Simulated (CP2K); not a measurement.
# C2H5NSi (SMILES C[SiH2]C#N): B3LYP/6-31G(d) (spherical functions)

What is the vertical singlet–triplet gap of C2H5NSi at B3LYP/6-31G* (spherical functions)? 

Program for the calculation: CP2K 2026.2.

6 further runs of the same task are left out: 4 that didn't finish, 2 set aside as unsound or not needed.

**1. The structure to begin with**

The species is C2H5NSi (9 atoms), meant as a singlet with charge 0. SMILES: `C[SiH2]C#N`. The shape is that of a PBE0-D4/def2-TZVP optimisation.

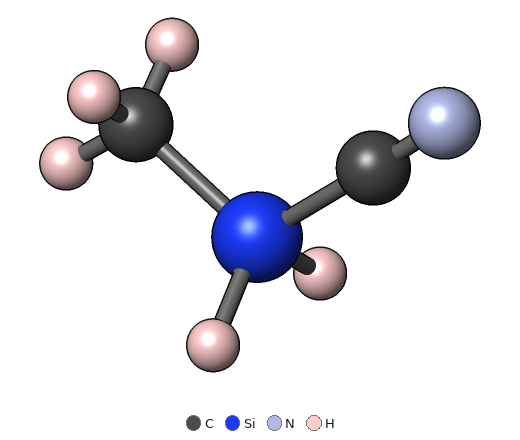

Viewed from a chosen angle; carbon dark grey, silicon blue, nitrogen light blue, hydrogen pink.

**2. A single-point energy at B3LYP/6-31G(d) (spherical functions)**

Contents of molecule.xyz:

```xyz
9

C     -0.672000     0.931100    -0.497500
Si    -0.146800    -0.554600     0.488300
C      1.638300    -0.910100     0.129800
N      2.747300    -1.112400    -0.107600
H     -0.554100     0.746100    -1.566800
H     -0.072800     1.803400    -0.229800
H     -1.721900     1.160400    -0.300900
H     -0.893300    -1.779400     0.117000
H     -0.236400    -0.330800     1.950300
```

Contents of qs.inp:

```
&GLOBAL
 PROJECT_NAME qs
 RUN_TYPE ENERGY
 PRINT_LEVEL MEDIUM
&END GLOBAL

&FORCE_EVAL
 METHOD Quickstep
 &DFT
  BASIS_SET_FILE_NAME ./6_31gs.basis
  POTENTIAL_FILE_NAME POTENTIAL
  CHARGE 0
  MULTIPLICITY 1
  &QS
   METHOD GAPW
   EPS_DEFAULT 1.0E-10
  &END QS
  &MGRID
   CUTOFF 280
   REL_CUTOFF 50
   NGRIDS 4
  &END MGRID
  &POISSON
   PERIODIC NONE
   POISSON_SOLVER MULTIPOLE
  &END POISSON
  &SCF
   SCF_GUESS ATOMIC
   EPS_SCF 1.0E-06
   MAX_SCF 30
   &OT ON
    MINIMIZER DIIS
    PRECONDITIONER FULL_ALL
   &END OT
   &OUTER_SCF
    EPS_SCF 1.0E-06
    MAX_SCF 5
   &END OUTER_SCF
  &END SCF
  &XC
   &XC_FUNCTIONAL
    &HYB_GGA_XC_B3LYP
    &END HYB_GGA_XC_B3LYP
   &END XC_FUNCTIONAL
   &HF
    FRACTION 0.2
    &SCREENING
     EPS_SCHWARZ 1.0E-10
     SCREEN_ON_INITIAL_P F
    &END SCREENING
    &INTERACTION_POTENTIAL
     POTENTIAL_TYPE COULOMB
    &END INTERACTION_POTENTIAL
    &MEMORY
     MAX_MEMORY 1050
    &END MEMORY
   &END HF
  &END XC
  &PRINT
   &MOMENTS
    PERIODIC F
    REFERENCE COM
    MAX_MOMENT 1
   &END MOMENTS
   &MO_CUBES
    NLUMO 3
    NHOMO -1
    WRITE_CUBE F
   &END MO_CUBES
   &LOWDIN ON
   &END LOWDIN
   &HIRSHFELD OFF
   &END HIRSHFELD
   &MO_MOLDEN ON
    NDIGITS 8
    NLUMO 3
   &END MO_MOLDEN
  &END PRINT
 &END DFT
 &SUBSYS
  &CELL
   ABC [angstrom] 11.5 10.6 10.5
   PERIODIC NONE
  &END CELL
  &TOPOLOGY
   COORD_FILE_NAME molecule.xyz
   COORD_FILE_FORMAT XYZ
   &CENTER_COORDINATES
   &END CENTER_COORDINATES
  &END TOPOLOGY
  &KIND C
   BASIS_SET 6-31Gs
   POTENTIAL ALL
   LEBEDEV_GRID 194
   RADIAL_GRID 100
  &END KIND
  &KIND Si
   BASIS_SET 6-31Gs
   POTENTIAL ALL
   LEBEDEV_GRID 194
   RADIAL_GRID 100
  &END KIND
  &KIND N
   BASIS_SET 6-31Gs
   POTENTIAL ALL
   LEBEDEV_GRID 194
   RADIAL_GRID 100
  &END KIND
  &KIND H
   BASIS_SET 6-31Gs
   POTENTIAL ALL
   LEBEDEV_GRID 194
   RADIAL_GRID 100
  &END KIND
 &END SUBSYS
&END FORCE_EVAL
```

Launch:

```
$ OMP_NUM_THREADS=1 cp2k.psmp qs.inp > qs.out
```

Output:

```text
CP2K| version string:                                       CP2K version 2026.2
[...]
 GLOBAL| Method name                                                        CP2K
[...]
 GLOBAL| Run type                                                         ENERGY
[...]
 DFT| Spin restricted Kohn-Sham (RKS) calculation                            RKS
 DFT| Multiplicity                                                             1
[...]
 DFT| Charge                                                                   0
[...]
 FUNCTIONAL| HYB_GGA_XC_B3LYP:
[...]
 QS| Method:                                                                GAPW
[...]
 QS| Density cutoff [a.u.]:                                                140.0
[...]
 QS| Relative density cutoff [a.u.]:                                        25.0
[...]
                             - Atoms:                                          9
[...]
                             - Spherical basis functions:                     70
[...]
 Number of electrons:                                                         38
[...]
     1 OT DIIS     0.15E+00    3.9     0.50816638      -396.0173510730 -3.96E+02
[...]
    10 OT DIIS     0.15E+00    1.3     0.00000065      -423.4612142415 -1.06E-09
  *** SCF run converged in    10 steps ***
[...]
  Overlap energy of the core charge distribution:               0.00003250831800
  Self energy of the core charge distribution:               -238.73784702036153
  Core Hamiltonian energy:                                   -181.48437015460553
  Hartree energy:                                              77.38883629621742
  Exchange-correlation energy:                                -11.28323390167066
  Hartree-Fock Exchange energy:                                -7.81652963610698
[...]
                     Mulliken Population Analysis
 #  Atom  Element  Kind  Atomic population                           Net charge
       1     C        1          6.672843                             -0.672843
       2     Si       2         13.540919                              0.459081
       3     C        1          6.002669                             -0.002669
       4     N        3          7.236648                             -0.236648
       5     H        4          0.808853                              0.191147
       6     H        4          0.808438                              0.191562
       7     H        4          0.815560                              0.184440
       8     H        4          1.056978                             -0.056978
       9     H        4          1.057093                             -0.057093
 # Total charge                             38.000000                  0.000000
[...]
  Dipole moment [Debye]
    X= -0.3582199E+01 Y=  0.1421328E+01 Z=  0.1616918E+00  Total=      3.8572617
[...]
 HOMO - LUMO gap [eV] :    8.731971
 ENERGY| Total FORCE_EVAL ( QS ) energy [hartree]           -423.461214241471112
[...]
```

Run time: 60 s. Hardware: 1 thread of Arm Neoverse V2, shared host; peak memory 0.68 GiB.

**3. The triplet**

Contents of calc.inp:

```
&GLOBAL
    PROJECT_NAME calc
    RUN_TYPE ENERGY
    PRINT_LEVEL MEDIUM
&END
&FORCE_EVAL
    METHOD QUICKSTEP
    &DFT
        BASIS_SET_FILE_NAME ./6_31gs.basis
        POTENTIAL_FILE_NAME POTENTIAL
        MULTIPLICITY 3
        UNRESTRICTED_KOHN_SHAM T
        &QS
            METHOD GAPW
            EPS_DEFAULT 1.0E-10
        &END
        &MGRID
            CUTOFF 280
            REL_CUTOFF 50
            NGRIDS 4
        &END
        ! cluster boundary conditions
        &POISSON
            PERIODIC NONE
            POISSON_SOLVER MULTIPOLE
        &END
        ! SCF settings
        &SCF
            SCF_GUESS ATOMIC
            EPS_SCF 1.0E-06
            MAX_SCF 150
            ADDED_MOS 5
            &DIAGONALIZATION
                ALGORITHM STANDARD
            &END
            &MIXING
                METHOD DIRECT_P_MIXING
                ALPHA 0.4
            &END
        &END
        &XC
            &XC_FUNCTIONAL
                &HYB_GGA_XC_B3LYP
                &END
            &END
            &HF
                FRACTION 0.2
                &SCREENING
                    EPS_SCHWARZ 1.0E-10
                &END
                &MEMORY
                    MAX_MEMORY 1050
                &END
            &END
        &END
        &PRINT
            &MOMENTS
                PERIODIC F
                REFERENCE COM
                MAX_MOMENT 1
            &END
            &MO ON
                ENERGIES T
                OCCUPATION_NUMBERS T
                NDIGITS 6
                &EACH
                    QS_SCF 0
                &END
                ADD_LAST NUMERIC
            &END
            &LOWDIN ON
            &END
            &HIRSHFELD OFF
            &END
        &END
    &END
    ! structure
    &SUBSYS
        &CELL
            ABC 11.5 10.6 10.5
            PERIODIC NONE
        &END
        &COORD
            C     -0.672000     0.931100    -0.497500
            Si    -0.146800    -0.554600     0.488300
            C      1.638300    -0.910100     0.129800
            N      2.747300    -1.112400    -0.107600
            H     -0.554100     0.746100    -1.566800
            H     -0.072800     1.803400    -0.229800
            H     -1.721900     1.160400    -0.300900
            H     -0.893300    -1.779400     0.117000
            H     -0.236400    -0.330800     1.950300
        &END
        &TOPOLOGY
            &CENTER_COORDINATES
            &END
        &END
        &KIND C
            BASIS_SET 6-31Gs
            POTENTIAL ALL
            LEBEDEV_GRID 194
            RADIAL_GRID 100
        &END
        &KIND Si
            BASIS_SET 6-31Gs
            POTENTIAL ALL
            LEBEDEV_GRID 194
            RADIAL_GRID 100
        &END
        &KIND N
            BASIS_SET 6-31Gs
            POTENTIAL ALL
            LEBEDEV_GRID 194
            RADIAL_GRID 100
        &END
        &KIND H
            BASIS_SET 6-31Gs
            POTENTIAL ALL
            LEBEDEV_GRID 194
            RADIAL_GRID 100
        &END
    &END
&END
```

Launch:

```
$ OMP_NUM_THREADS=1 cp2k.psmp -i calc.inp > calc.out 2>&1
```

Output, shortened:

```text
CP2K| version string:                                       CP2K version 2026.2
[...]
 GLOBAL| Method name                                                        CP2K
[...]
 GLOBAL| Run type                                                         ENERGY
[...]
 DFT| Spin unrestricted (spin-polarized) Kohn-Sham calculation               UKS
 DFT| Multiplicity                                                             3
[...]
 DFT| Charge                                                                   0
[...]
 FUNCTIONAL| HYB_GGA_XC_B3LYP:
[...]
 QS| Method:                                                                GAPW
[...]
 QS| Density cutoff [a.u.]:                                                140.0
[...]
 QS| Relative density cutoff [a.u.]:                                        25.0
[...]
                             - Atoms:                                          9
[...]
                             - Spherical basis functions:                     70
[...]
 Number of electrons:                                                         20
[...]
     1 P_Mix/Diag. 0.40E+00    4.9     0.24364672      -423.9643500941 -4.24E+02
[...]
    31 DIIS/Diag.  0.84E-06    2.4     0.00000025      -423.2330605804 -2.55E-11
  *** SCF run converged in    31 steps ***
[...]
  Overlap energy of the core charge distribution:               0.00003250831800
  Self energy of the core charge distribution:               -238.73784702036153
  Core Hamiltonian energy:                                   -181.16074975267441
  Hartree energy:                                              77.31823961654426
  Exchange-correlation energy:                                -11.30461441541618
  Hartree-Fock Exchange energy:                                -7.82943351315608
[...]
  Ideal and single determinant S**2 :                    2.000000       2.004399
[...]
                     Mulliken Population Analysis
 #  Atom  Element  Kind  Atomic population (alpha,beta) Net charge  Spin moment
       1     C        1         3.366184     3.283688    -0.649871     0.082496
       2     Si       2         6.852139     6.766551     0.381310     0.085588
[...]
  Dipole moment [Debye]
    X= -0.2520378E+01 Y=  0.1253163E+01 Z= -0.8773688E-01  Total=      2.8161007
 ENERGY| Total FORCE_EVAL ( QS ) energy [hartree]           -423.233060580413280
[...]
```

Wall time 78 s (1 thread of Arm Neoverse V2, shared host); peak memory 0.84 GiB.

**4. Summary of results**

Level: B3LYP/6-31G* (spherical functions).

| quantity | value |
| --- | --- |
| singlet: total energy | -423.46121 Eh |
| singlet: dipole moment | 3.86 D |
| singlet: HOMO energy | -9.02 eV |
| singlet: LUMO energy | -0.29 eV |
| singlet: HOMO–LUMO gap | 8.73 eV |
| triplet: total energy | -423.23306 Eh |
| triplet: dipole moment | 2.82 D |
| triplet: HOMO energy (highest over α and β) | -3.21 eV |
| triplet: ⟨S²⟩ | 2.004 |
| vertical energy of the triplet above the singlet | 6.208 eV |

**Reading.** At this shape the triplet lies 6.21 eV (143 kcal/mol) above the singlet.
